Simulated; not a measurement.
# Single-point calculation of C2H7GaO2

System: C2H7GaO2.
Method: RKS PBE0-d3bjatm/STO-3G.

The geometry comes from this level: PBE0-D4/def2-TZVP.

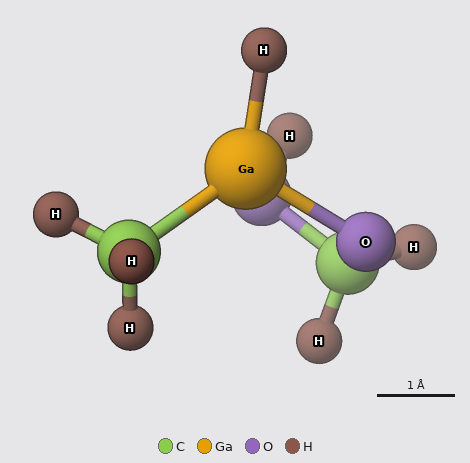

Figure 1. The structure as given in the input (ball-and-stick view, seen at a tilt). Sticks mark near contacts.

Input file
```yaml
crystal:
  periodic: [false, false, false]
  atoms:
    - {symbol: C, position_ang: [-1.995740, 0.279255, 0.148226]}
    - {symbol: Ga, position_ang: [-0.208068, 0.245500, 0.948689]}
    - {symbol: O, position_ang: [0.851730, -1.248774, 0.524774]}
    - {symbol: C, position_ang: [1.442158, -0.808670, -0.606244]}
    - {symbol: O, position_ang: [1.220871, 0.652485, -0.676713]}
    - {symbol: H, position_ang: [-2.712714, -0.221984, 0.803336]}
    - {symbol: H, position_ang: [-2.340849, 1.304957, 0.001956]}
    - {symbol: H, position_ang: [-1.999558, -0.234030, -0.814625]}
    - {symbol: H, position_ang: [0.316494, 1.052917, 2.187292]}
    - {symbol: H, position_ang: [2.525995, -0.991083, -0.632856]}
    - {symbol: H, position_ang: [0.982541, -1.186189, -1.530531]}
    - {symbol: H, position_ang: [1.994340, 1.100412, -0.319404]}
basis:
  gaussian: {orbitals: STO-3G, nuclear_model: gaussian}
hamiltonian: {xc: {name: PBE0}, dispersion: d3bjatm}
accuracy: high
scf: {lower_state_search: off}
multiplicity: 3
output: {forces: true}
```

Launch command:
```bash
dft run in.yaml --threads 4 --pin off --events-out ev --progress --plain --max-ram 10444MiB
```

Log
```
Error: YAML parse error: error: line 21 column 1: unknown field `multiplicity`, expected one of crystal, accuracy, basis, kpoints, hamiltonian, magnetization, projection, total_charge, correlation, batch, efield, external_charges, scf, relax, neb, saddle, md, ramp, phonons, dielectric, real_time, elastic, magnetic_configurations, gw, evaluate, workflow, output, checkpoint, execution
  --> <input>:21:1
   |
19 | accuracy: high
20 | scf: {lower_state_search: off}
21 | multiplicity: 3
   | ^ unknown field `multiplicity`, expected one of crystal, accuracy, basis, kpoints, hamiltonian, magnetization, projection, total_charge, correlation, batch, efield, external_charges, scf, relax, neb, saddle, md, ramp, phonons, dielectric, real_time, elastic, magnetic_configurations, gw, evaluate, workflow, output, checkpoint, execution
22 | output: {forces: true}
   |
```

Outcome

- outcome: refused by the program
- hardware: 4 threads of Arm Neoverse V1, 23 GiB of memory available, shared host

The input was spoiled on purpose: key. The program refused the input: “YAML parse error: error: line 21 column 1: unknown field `multiplicity`, expected one of crystal, accuracy, basis, kpoints, hamiltonian, magnetization, projection, total_charge, correlation, batch, efield, external_charges, scf, relax, neb, saddle, md, ramp, phonons, dielectric, real_time, elastic, …”

Time and hardware: the run behind this (12 atoms in its input) lasted 0.05 s of wall time on 4 threads of Arm Neoverse V1. The machine was shared with other jobs. The program was a development build.
